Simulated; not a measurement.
**TaCl (singlet): inputs that go wrong**

3 inputs are run for TaCl (singlet) as typed; the log has to tell whether the result can be used and what must change.

Method: the settings change from run to run; program: unnamed code, Gaussian basis.

16 further runs of the same task are left out: 8 for a known fault of the program, 3 that didn't finish, 5 set aside as unsound or not needed. Runs told in other sessions of the task aren't counted.

## (1) What is computed

The geometry is a PBE0/def2-TZVP stationary point (not a proven minimum). No spin-orbit coupling is included. Elements past krypton take def2 core potentials.

2 atoms, charge 0, spin multiplicity 1.

Atoms are counted from 1 here; the program's logs count them from 0.

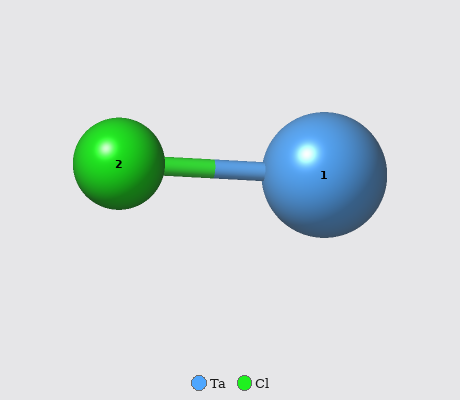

The geometry (tantalum blue, chlorine green); atoms are numbered from 1 in the order of the file.

As a file:

```xyz
2
ClTa
Ta    0.00000    0.00000    0.00000
Cl    0.00000    0.00000    2.20840
```

## (2) Attempt 1

Contents of in.yaml:

```yaml
crystal:
  periodic: [false, false, false]
  atoms:
    - {symbol: Ta, position_ang: [0.000000, 0.000000, 0.000000]}
    - {symbol: Cl, position_ang: [0.000000, 0.000000, 2.208400]}
basis:
  gaussian: {orbitals: def2-TZVP}
hamiltonian: {xc: r2scan}
correlation: {method: fic_mrcisd_q, electrons: outside_noble_gas, active_space: {window: {electrons: 2, orbitals: 2}}}
accuracy: high
```

Started as:

```bash
$ dft run in.yaml --threads 1 --pin off --events-out ev --progress --plain --max-ram 2393MiB
```

Standard output:

```text
Error: invalid value for `correlation.active_space`: it starts from restricted Hartree–Fock orbitals; set hamiltonian.xc: hf without magnetization.spin_polarized
```

Wall time 0.03 s (1 thread of Arm Neoverse V1, shared host).

Diagnosis: The run was refused. An active space is asked on a functional's orbitals. Cure: start from Hartree-Fock.

## (3) Attempt 2

Contents of in.yaml:

```yaml
crystal:
  periodic: [false, false, false]
  atoms:
    - {symbol: Ta, position_ang: [0.000000, 0.000000, 0.000000]}
    - {symbol: Cl, position_ang: [0.000000, 0.000000, 2.208400]}
basis:
  gaussian: {orbitals: def2-SVP}
correlation: {method: sc_nevpt2, electrons: all, active_space: {window: {electrons: 2, orbitals: 2}}}
accuracy: high
magnetization: {spin_polarized: true, initial_magnetization: 0}
```

Same command.

Standard output:

```text
Error: invalid value for `correlation.active_space`: it starts from restricted Hartree–Fock orbitals; set hamiltonian.xc: hf without magnetization.spin_polarized
```

Wall time 0.03 s (1 thread of Arm Neoverse V1, shared host).

Diagnosis: The run was refused. An active space is asked on unrestricted orbitals. To mend it, drop spin_polarized: true.

## (4) Attempt 3

Contents of in.yaml:

```yaml
crystal:
  periodic: [false, false, false]
  atoms:
    - {symbol: Ta, position_ang: [0.000000, 0.000000, 0.000000]}
    - {symbol: Cl, position_ang: [0.000000, 0.000000, 2.208400]}
basis:
  gaussian: {orbitals: def2-SVP}
correlation: {method: sc_nevpt2, electrons: outside_noble_gas, active_space: {window: {electrons: 2, orbitals: 2}, states: [{multiplicity: 1, weights: [1, 1]}], root: 2}}
scf: {lower_state_search: off}
```

Launched as before.

Standard output:

```text
Error: the active space averages no state 2, counted from zero
```

Run time: 0.03 s. Hardware: 1 thread of Arm Neoverse V1, shared host.

**Diagnosis.** The run was refused. The root asked for lies beyond the states averaged. To mend it, average more states or name a lower root.

## (5) Summary

```tsv
attempt	level	ended	cause	time
1	MRCISD+Q(2,2)/def2-TZVP	refused	an active space is asked on a functional's orbitals	0.03 s
2	NEVPT2(2,2)/def2-SVP	refused	an active space is asked on unrestricted orbitals	0.03 s
3	NEVPT2(2,2)/def2-SVP	refused	the root asked for lies beyond the states averaged	0.03 s
```

3 refused.
